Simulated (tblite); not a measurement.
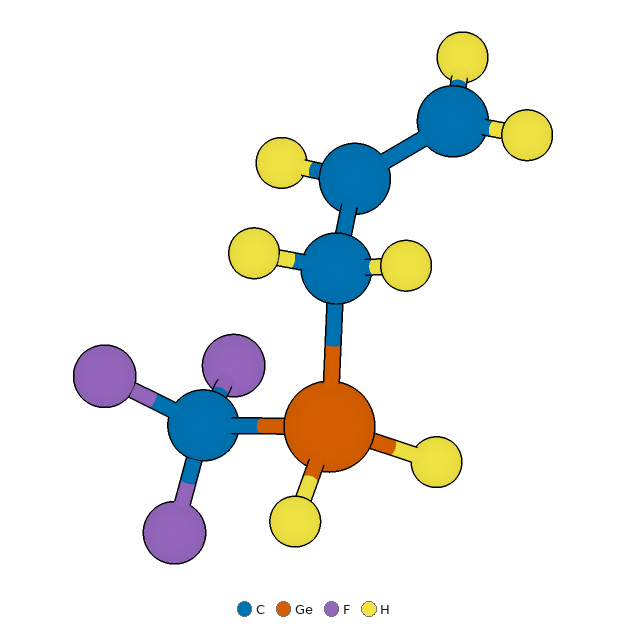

Simulated data, not a measurement (program: tblite).

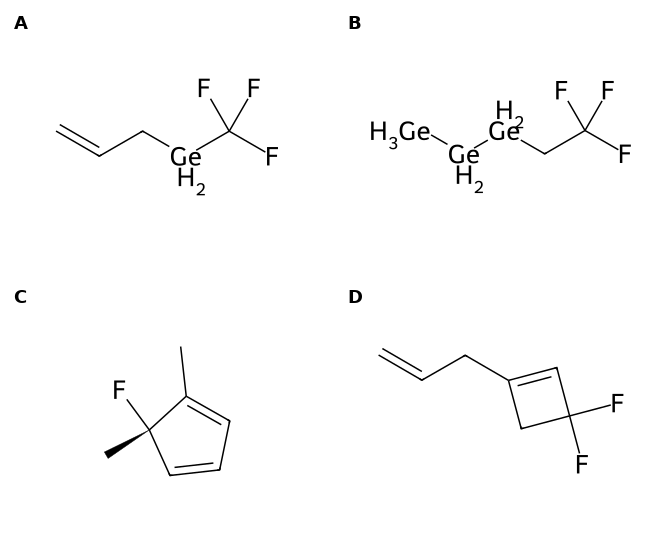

The first picture shows one of the molecules drawn in the second. Which?

Answer. A, `C=C[CH2][GeH2][C](F)(F)F`.

Time and hardware: 4 timed runs behind this (inputs of 15 to 17 atoms) took 0.39 to 1 s of wall time each, on one thread of Arm Neoverse V1 or Arm Neoverse V2. The hosts were shared with other jobs.
